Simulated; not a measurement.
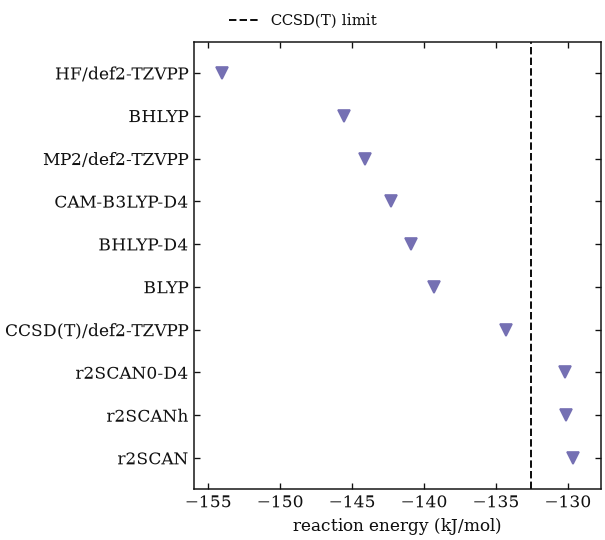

Electronic reaction energy of AlBSi₂H₈O ([AlH2][B]([SiH3])O[SiH3]) + C₃H₉N (CC(C)N) → C₃H₁₀AlN (CC(C)[NH][AlH2]) + BSi₂H₇O ([SiH3]BO[SiH3]) (SMILES in brackets) at several levels (functionals in def2-TZVPP unless a basis is named), isolated molecules at PBE0-D4 triple-zeta geometries, minima by their frequencies, no zero-point or thermal terms. The line is frozen-core CCSD(T) at the basis limit (MP2 extrapolated from triple and quadruple zeta, plus CCSD(T) less MP2 in a smaller set). No dispersion term is added to BHLYP, BLYP, r2SCANh and r2SCAN. The distance of MP2/def2-TZVPP and CCSD(T)/def2-TZVPP to the limit includes basis error.

Q: What range do the values span, the line included?

A: From −154.0 kJ/mol (HF/def2-TZVPP) to −129.7 kJ/mol (r2SCAN).

Q: Give the values.

A:
```tsv
level	kJ/mol	less CCSD(T) limit
HF/def2-TZVPP	−154.0	−21.5
BHLYP	−145.6	−13.0
MP2/def2-TZVPP	−144.1	−11.6
CAM-B3LYP-D4	−142.3	−9.7
BHLYP-D4	−140.9	−8.4
BLYP	−139.3	−6.8
CCSD(T)/def2-TZVPP	−134.3	−1.8
r2SCAN0-D4	−130.2	2.3
r2SCANh	−130.1	2.4
r2SCAN	−129.7	2.9
CCSD(T) limit	−132.5	0.0
```

Note: one conformer of each flexible molecule.
